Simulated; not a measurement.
# The stack of H-CC-F chair under hBN, upper layer turned by 180° under a gate, part 2 of 3

Aim: charge, voltage and capacitance of the stack of H-CC-F chair under hBN, upper layer turned by 180° in a field-effect set-up.

Plane-wave DFT, LDA, built-in PAW.

So far. Step 2 (Relaxing the slab): The lattice constant a goes from 2.510 to 2.507 Å.

## 3. Gated layer, added electrons 0

The slab is cut off from its images along the normal. A charged sheet stands for each gate, the layer takes the opposite charge, and a barrier ahead of the sheet keeps electrons from leaking to it. The uncharged case sets the zero; a dense mesh is needed because few carriers fill a small part of the zone.

The cell differs from the one that the last finished run ended in (c 42.357 → 41.151 Å).

Input file input.yaml:

```yaml
crystal:
  lattice:
    - [2.5074300408, 0.0, 0.0]
    - [-1.2537150204, 2.1714981135, 0.0]
    - [0.0, 0.0, 41.1510833254]
  atoms:
    - { symbol: F, position: [0.6666666667, 0.3333333333, 0.4337674384] }
    - { symbol: C, position: [0.6666666667, 0.3333333333, 0.4667161356] }
    - { symbol: C, position: [0.3333333333, 0.6666666667, 0.4782333327] }
    - { symbol: H, position: [0.3333333333, 0.6666666667, 0.5052133077] }
    - { symbol: "N", position: [0.6666666667, 0.3333333333, 0.5662325616] }
    - { symbol: B, position: [0.0, 0.0, 0.5661768761] }
  periodic: [true, true, false]
  symmetry: { detect: true }
kpoints:
  mp_grid: { grid: [48, 48, 1] }
  band_path:
    path: [[0, 0, 0], [0.5, 0, 0], [0.33333333, 0.33333333, 0], [0, 0, 0]]
    npoints: 16
hamiltonian:
  xc: lda
scf:
  occupations: { method: fermi_dirac, width: 0.05 }
  convergence: { dr2_threshold: 1.0e-10 }
output:
  forces: true
  eigenvalues: true
  dos: { projected: true, e_range: [-3, 3], de: 0.01 }
  write_potential: true
  write_density: true
  volumetric_format: npy
  elf: true
external_charges:
  - { charge: 0, barrier: 10, axis: 3, height: 25.801, sigma: 0.25 }
```

On the command line:

```console
dft run input.yaml --threads 4 --pin off --max-ram 6144MiB --backend cpu --events-out ev --progress --plain --runs-dir out
```

Numbers of over 12 decimals in the logs are rounded to 6 here.

The log of the run:

```text
[...]
Crystal: 6 atoms, lattice volume = 224.063 Å³
Basis set: ecut = 420 eV, 4379 PW (Γ)
Bands: 18, of which v1, the nominal top of the filled ones, is band 12 counted from 1 (11 counted from 0)
Symmetry: 6 space group operations
[...]
k-points: 217 of 2304 (time reversal used)
[...]
SCF iter   1: F=—  HF=-1820.991565 eV  |F-HF|=—  |Δ(HF+E_count)|=         —  Δρ=5.57e-3  dr2=3.50e-1  ethr=1.77e-3  ⟨swp⟩=13.0  Hψ=39858  notcnv=0  defer=124
[...]
SCF iter  11: F=-1820.896681 eV  HF=-1820.896681 eV  |F-HF|=2.27e-13  |Δ(HF+E_count)|=  3.00e-11  Δρ=8.86e-8  dr2=1.07e-11  ethr=1.00e-12  ⟨swp⟩=25.7  Hψ=37351  notcnv=0
SCF 1 converged in 11 iterations: F = -1820.896681 eV  dr2 = 1.07e-11
[...]
NSCF: frozen V_eff on 49 k-points
[...]
SCF converged after 11 iterations
Free energy (F): -1820.896681 eV
[...]
Internal energy: -1820.896681 eV  (E = F + TS)
E sigma→0 (E₀):  -1820.896681 eV
Fermi energy:    -5.041583 eV
[...]
--- Forces (eV/Å), atoms and charges each counted from 1 ---
  atom   1  F     -0.00000000    -0.00000000    -0.00145879
  atom   2  C      0.00000000     0.00000000     0.00006831
  atom   3  C      0.00000000    -0.00000000     0.00003682
  atom   4  H      0.00000000     0.00000000    -0.00027598
  atom   5  N      0.00000000    -0.00000000    -0.00722717
  atom   6  B      0.00000000     0.00000000    -0.04396235
  external charge   1     0.00000000     0.00000000     0.05229191
  max |Σ_I F_I| component, the external charges' with the atoms': 5.27e-4 eV/Å
--- Band table (eV; the first three rows and the last of 217) ---
  k-point 0: bands = [... 8 lower, -9.1626, -9.1626, -5.9435, -5.9435, -2.9960, -0.5950, 1.8545, 2.2542, ... 2 higher]
  k-point 1: bands = [... 8 lower, -9.1860, -9.1720, -5.9809, -5.9580, -2.9801, -0.5811, 1.8521, 2.2691, ... 2 higher]
  k-point 2: bands = [... 8 lower, -9.2560, -9.2005, -6.0898, -6.0007, -2.9334, -0.5411, 1.8430, 2.3105, ... 2 higher]
  k-point 216: bands = [... 8 lower, -12.0995, -9.6782, -8.6051, -8.6041, -4.1112, 2.1273, 2.1287, 2.5302, ... 2 higher]
```

Wall time 42 s (4 threads of Arm Neoverse V2, shared host); peak memory 1.1 GiB; 2.8 min of CPU time.

Reading the cycles: dr2 is the Hartree energy of the density residual (eV), the measure of convergence; HF is the Harris–Foulkes estimate of the energy, which meets the free energy F at convergence.

Numbers from this step:

```yaml
gap_along_the_path: 1.832 eV
smallest_direct_gap_along_the_path: 2.947 eV
gap_the_smaller_of_path_and_mesh: 1.832 eV
potential_beyond_the_upper_barrier_and_gate_less_the_barrier_from_the_fermi_level: 2.456 eV
```

Running mean over a fixed 2.7 Å (it still follows the layers) of the planar mean; beyond a gate it holds the 10 eV model barrier. Table of electron's electrostatic potential energy less the Fermi level by z:

```
z (Å)  electron's electrostatic potential energy less the Fermi level (eV)
    4                                                                 7.63
    6                                                                 7.63
    8                                                                 7.63
   10                                                                 7.63
   12                                                                 7.63
   14                                                                 7.63
   16                                                                 7.27
   18                                                                -3.41
   20                                                                -8.78
   22                                                                -4.64
   24                                                                -8.04
   26                                                                 8.13
   28                                                                 12.5
   30                                                                 12.5
   32                                                                 12.5
   34                                                                 12.5
   36                                                                 12.5
```

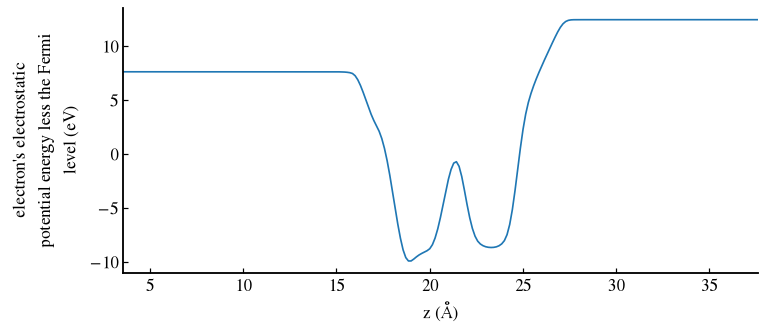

Electron's electrostatic potential energy less the Fermi level, plotted against z.

The density of states has structure finer than the step of the table below, so its rows give means over 0.25 eV, whole bins alone (the curve runs from -3 to 2.92 eV). Peaks (eV: height): -2.590: 2.27, 1.110: 2.83.

Density of states against energy, zero at the Fermi level of the run, which the smearing sets inside the gap; means over each step:

```
energy (eV)  density of states (states/eV a cell)
      -2.75                                  1.46
      -2.50                                  1.49
      -2.25                                 0.898
      -2.00                                 0.674
      -1.75                                 0.534
      -1.50                                 0.438
      -1.25                                 0.369
      -1.00                                 0.282
      -0.75                                     0
      -0.50                                     0
      -0.25                                     0
       0.00                                     0
       0.25                                     0
       0.50                                     0
       0.75                                     0
       1.00                                 0.729
       1.25                                 0.967
       1.50                                 0.565
       1.75                                 0.450
       2.00                                 0.445
       2.25                                 0.573
       2.50                                 0.573
       2.75                                 0.576
```

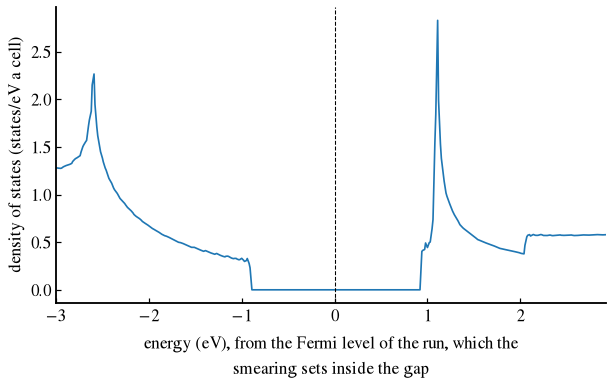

Density of states against energy.

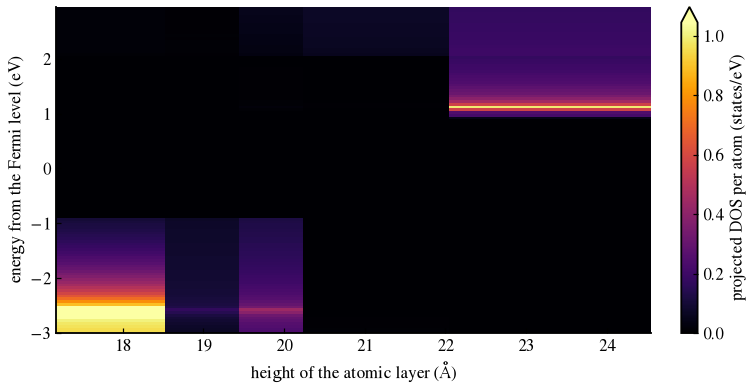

Projected DOS per atom over height of the atomic layer and energy from the Fermi level. Layers: F C C H BN from below.

Electronic bands along the path, in eV, zero at the Fermi level of the run, which the smearing sets inside the gap:

```
point  band 9  band 10  band 11  band 12  band 13  band 14  band 15  band 16
    Γ   -4.12    -4.12    -0.90    -0.90     2.05     4.45     6.90     7.30
    M   -6.22    -4.52    -4.27    -2.60     1.06     5.16     5.81     6.67
    K   -7.06    -4.64    -3.56    -3.56     0.93     7.17     7.17     7.57
    Γ   -4.12    -4.12    -0.90    -0.90     2.05     4.45     6.90     7.30
```

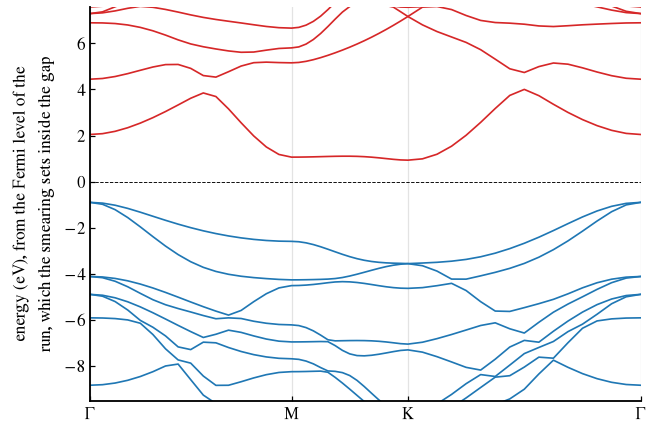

Electronic bands along the path; lines of filled and empty bands in two colours.

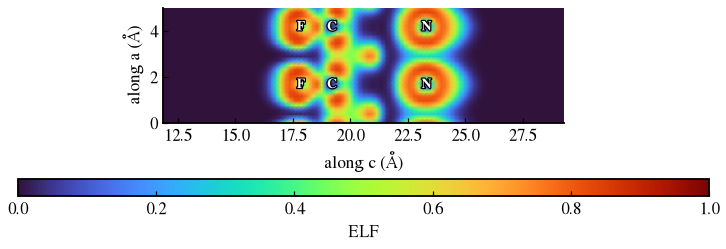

ELF in the ca plane at fractional y = 0.333, with atoms of F and C and N within 0.2 Å of it. It is the smooth field of the valence electrons, not physical close to the nuclei. The far vacuum is left out of the map.

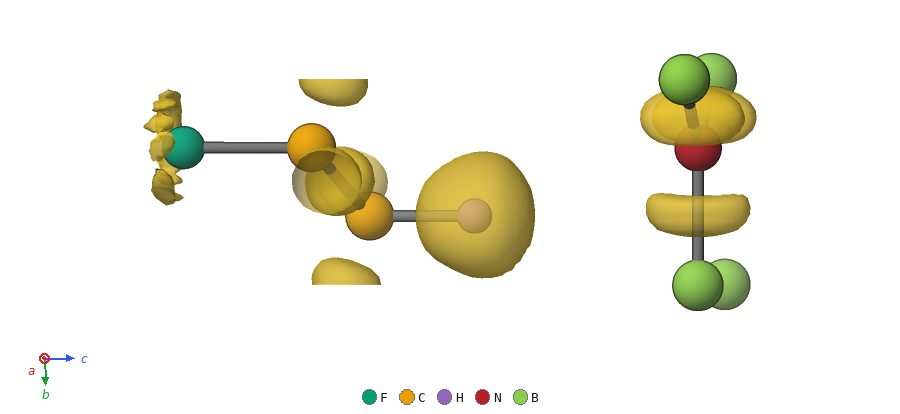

Surface of ELF = 0.85. Bonds to atoms that aren't drawn are left out.

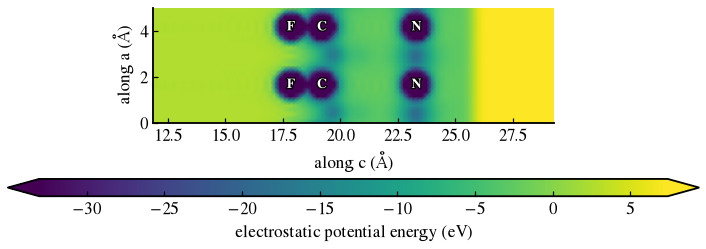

Electrostatic potential energy in the ca plane at fractional y = 0.333, with atoms of F and C and N within 0.2 Å of it. With pseudopotentials it is smooth inside the atoms' cores, unlike the true potential. The far vacuum is left out of the map.

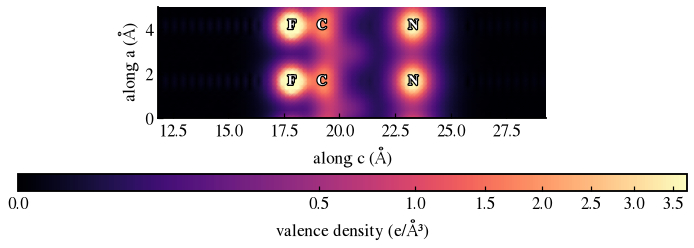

Valence density in the ca plane at fractional y = 0.333, with atoms of F and C and N within 0.2 Å of it. It is the smooth field of the valence electrons, not physical close to the nuclei. The colour scale is stretched toward low values. The far vacuum is left out of the map.

The gap, the smaller of path and mesh, is 1.832 eV.

## 4. Gated layer, added electrons 0.5×10¹³ per cm²

input.yaml, the sections that differ from step 3:

```yaml
total_charge: -0.002722
kpoints:
  mp_grid: { grid: [48, 48, 1] }
output:
  forces: true
  eigenvalues: true
  write_potential: true
  write_density: true
  volumetric_format: npy
external_charges:
  - { charge: 0, barrier: 10, axis: 3, height: 25.801, sigma: 0.25 }
  - { charge: 0.002722, axis: 3, height: 27.301, sigma: 0.33 }
# crystal, hamiltonian, scf: as in step 3
```

The log of the run:

```text
[...]
Crystal: 6 atoms, lattice volume = 224.063 Å³
Basis set: ecut = 420 eV, 4379 PW (Γ)
Bands: 19, of which v1, the nominal top of the filled ones, is band 12 counted from 1 (11 counted from 0)
Symmetry: 6 space group operations
[...]
k-points: 217 of 2304 (time reversal used)
[...]
SCF iter   1: F=—  HF=-1824.212584 eV  |F-HF|=—  |Δ(HF+E_count)|=         —  Δρ=6.74e-2  dr2=9.06e0  ethr=3.10e-3  ⟨swp⟩=14.7  Hψ=43564  notcnv=0  defer=1
[...]
SCF iter  16: F=-1820.900946 eV  HF=-1820.900946 eV  |F-HF|=7.16e-11  |Δ(HF+E_count)|=  9.69e-11  Δρ=1.93e-7  dr2=7.37e-11  ethr=1.00e-12  ⟨swp⟩=24.2  Hψ=46876  notcnv=0
SCF 1 converged in 16 iterations: F = -1820.900946 eV  dr2 = 7.37e-11
[...]
SCF converged after 16 iterations
Free energy (F): -1820.900946 eV
[...]
Internal energy: -1820.900292 eV  (E = F + TS)
E sigma→0 (E₀):  -1820.900619 eV
Entropy (-TS):   -0.000653 eV (-0.109 meV/atom)
Fermi energy:    -4.096587 eV
[...]
--- Forces (eV/Å), atoms and charges each counted from 1 ---
  atom   1  F     -0.00000000    -0.00000000    -0.00150368
  atom   2  C      0.00000000     0.00000000     0.00026081
  atom   3  C      0.00000000    -0.00000000    -0.00012924
  atom   4  H     -0.00000000     0.00000000     0.00032210
  atom   5  N      0.00000000    -0.00000000     0.00434680
  atom   6  B      0.00000000     0.00000000    -0.05703596
  external charge   1     0.00000000     0.00000000     0.05332979
  external charge   2     0.00000000     0.00000000    -0.00012271
  max |Σ_I F_I| component, the external charges' with the atoms': 5.32e-4 eV/Å
--- Band table (eV; the first three rows and the last of 217) ---
  k-point 0: bands = [... 8 lower, -9.0261, -9.0261, -5.8070, -5.8070, -2.8760, -0.5077, 1.9834, 2.3907, ... 3 higher]
  k-point 1: bands = [... 8 lower, -9.0495, -9.0356, -5.8444, -5.8215, -2.8601, -0.4939, 1.9814, 2.4054, ... 3 higher]
  k-point 2: bands = [... 8 lower, -9.1195, -9.0640, -5.9533, -5.8642, -2.8135, -0.4540, 1.9731, 2.4465, ... 3 higher]
  k-point 216: bands = [... 8 lower, -11.9629, -9.5418, -8.4778, -8.4676, -3.9833, 2.2616, 2.2652, 2.6610, ... 3 higher]
```

It took 53 s on 4 threads; peak memory 1.1 GiB.

Numbers from this step:

```
energy at zero smearing                                                             : -1820.9006 eV
potential beyond the upper barrier and gate, less the barrier, from the Fermi level : 1.375 eV
```

Force by atom:

```
atom  x (eV/Å)  y (eV/Å)  z (eV/Å)    size
  F1    0.0000    0.0000   -0.0015  0.0015
  C2    0.0000    0.0000    0.0003  0.0003
  C3    0.0000    0.0000   -0.0001  0.0001
  H4    0.0000    0.0000    0.0003  0.0003
  N5    0.0000    0.0000    0.0043  0.0043
  B6    0.0000    0.0000   -0.0570  0.0570
```

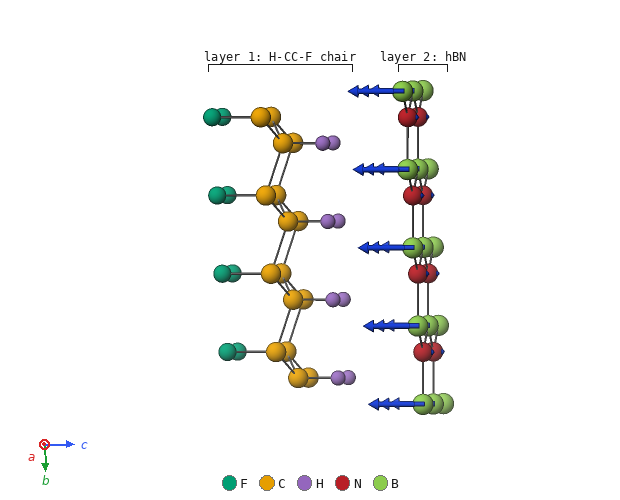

Force as arrows, the longest 0.0570 eV/Å. Bonds to atoms that aren't drawn are left out. 2×4×1 cells are drawn. Some periodic images of atoms are drawn too.

Against the uncharged case this takes +1.08 V.

## 5. Gated layer, added electrons -0.5×10¹³ per cm²

input.yaml, as its differences from that of step 4:

```diff
@@ -14,3 +14,3 @@
   symmetry: { detect: true }
-total_charge: -0.002722
+total_charge: 0.002722
 kpoints:
@@ -30,2 +30,2 @@
   - { charge: 0, barrier: 10, axis: 3, height: 25.801, sigma: 0.25 }
-  - { charge: 0.002722, axis: 3, height: 27.301, sigma: 0.33 }
+  - { charge: -0.002722, axis: 3, height: 27.301, sigma: 0.33 }
```

The log of the run:

```text
[...]
Crystal: 6 atoms, lattice volume = 224.063 Å³
Basis set: ecut = 420 eV, 4379 PW (Γ)
Bands: 18, of which v1, the nominal top of the filled ones, is band 12 counted from 1 (11 counted from 0)
Symmetry: 6 space group operations
[...]
k-points: 217 of 2304 (time reversal used)
[...]
--- Band table (eV; the first three rows and the last of 217) ---
  k-point 0: bands = [... 8 lower, -9.3581, -9.3581, -6.1363, -6.1363, -3.1133, -0.6554, 1.7027, 2.0638, ... 2 higher]
  k-point 1: bands = [... 8 lower, -9.3814, -9.3676, -6.1737, -6.1508, -3.0973, -0.6414, 1.6990, 2.0797, ... 2 higher]
  k-point 2: bands = [... 8 lower, -9.4510, -9.3960, -6.2827, -6.1936, -3.0504, -0.6008, 1.6865, 2.1234, ... 2 higher]
  k-point 216: bands = [... 8 lower, -12.2835, -9.8740, -8.7953, -8.6807, -4.1878, 1.9498, 1.9660, 2.4100, ... 2 higher]
[key lines of the parts left out:]
SCF converged after 15 iterations
Free energy (F): -1820.887398 eV
Fermi energy:    -6.054350 eV
```

It took 48 s on 4 threads; peak memory 1.1 GiB.

Against the uncharged case this takes -1.21 V.

## 6. Gated layer, added electrons 2×10¹³ per cm²

input.yaml, as its differences from that of step 5:

```diff
@@ -14,3 +14,3 @@
   symmetry: { detect: true }
-total_charge: 0.002722
+total_charge: -0.01089
 kpoints:
@@ -30,2 +30,2 @@
   - { charge: 0, barrier: 10, axis: 3, height: 25.801, sigma: 0.25 }
-  - { charge: -0.002722, axis: 3, height: 27.301, sigma: 0.33 }
+  - { charge: 0.01089, axis: 3, height: 27.301, sigma: 0.33 }
```

The log of the run:

```text
[...]
Crystal: 6 atoms, lattice volume = 224.063 Å³
Basis set: ecut = 420 eV, 4379 PW (Γ)
Bands: 19, of which v1, the nominal top of the filled ones, is band 12 counted from 1 (11 counted from 0)
Symmetry: 6 space group operations
[...]
k-points: 217 of 2304 (time reversal used)
[...]
--- Band table (eV; the first three rows and the last of 217) ---
  k-point 0: bands = [... 8 lower, -8.6179, -8.6179, -5.3986, -5.3986, -2.5215, -0.2466, 2.3697, 2.7991, ... 3 higher]
  k-point 1: bands = [... 8 lower, -8.6413, -8.6273, -5.4361, -5.4132, -2.5056, -0.2329, 2.3686, 2.8134, ... 3 higher]
  k-point 2: bands = [... 8 lower, -8.7113, -8.6558, -5.5450, -5.4559, -2.4591, -0.1932, 2.3628, 2.8534, ... 3 higher]
  k-point 216: bands = [... 8 lower, -11.5544, -9.1336, -8.0969, -8.0593, -3.6010, 2.6632, 2.6732, 3.0512, ... 3 higher]
[key lines of the parts left out:]
SCF converged after 16 iterations
Free energy (F): -1820.908925 eV
Fermi energy:    -3.640168 eV
```

Wall time 52 s (4 threads); peak memory 1.1 GiB.

Against the uncharged case this takes +1.95 V.

## 7. Gated layer, added electrons -2×10¹³ per cm²

input.yaml, as its differences from that of step 6:

```diff
@@ -14,3 +14,3 @@
   symmetry: { detect: true }
-total_charge: -0.01089
+total_charge: 0.01089
 kpoints:
@@ -30,2 +30,2 @@
   - { charge: 0, barrier: 10, axis: 3, height: 25.801, sigma: 0.25 }
-  - { charge: 0.01089, axis: 3, height: 27.301, sigma: 0.33 }
+  - { charge: -0.01089, axis: 3, height: 27.301, sigma: 0.33 }
```

The log of the run:

```text
[...]
Crystal: 6 atoms, lattice volume = 224.063 Å³
Basis set: ecut = 420 eV, 4379 PW (Γ)
Bands: 18, of which v1, the nominal top of the filled ones, is band 12 counted from 1 (11 counted from 0)
Symmetry: 6 space group operations
[...]
k-points: 217 of 2304 (time reversal used)
[...]
--- Band table (eV; the first three rows and the last of 217) ---
  k-point 0: bands = [... 8 lower, -9.9469, -9.9469, -6.7166, -6.7166, -3.4832, -0.8369, 1.2455, 1.4906, ... 2 higher]
  k-point 1: bands = [... 8 lower, -9.9697, -9.9563, -6.7541, -6.7312, -3.4669, -0.8223, 1.2367, 1.5104, ... 2 higher]
  k-point 2: bands = [... 8 lower, -10.0381, -9.9845, -6.8634, -6.7741, -3.4194, -0.7799, 1.2134, 1.5613, ... 2 higher]
  k-point 216: bands = [... 8 lower, -12.8373, -10.4632, -9.3708, -8.9083, -4.4185, 1.4101, 1.4770, 2.0415, ... 2 higher]
[key lines of the parts left out:]
SCF converged after 16 iterations
Free energy (F): -1820.852609 eV
Fermi energy:    -6.718233 eV
```

The job ended after 49 s (4 threads; peak memory 1.1 GiB; 3.3 min of CPU time).

Against the uncharged case this takes -2.47 V.

(Continued in part 3 of 3.)

[Logs are printed without paths, hosts, clocks, repeated set-up lines and the standing remarks that a program may print on its own settings, such as how far it seeks lower states.]

[Hosts, paths, dates, database ids (printed as entryN), source tags and the programs' standing remarks are cut or masked in the printed files.]

[Maps of the electrostatic potential energy from the program leave out the sawtooth potential of an applied field or a dipole correction, so their vacuum need not be flat; planar profiles and work functions include it.]
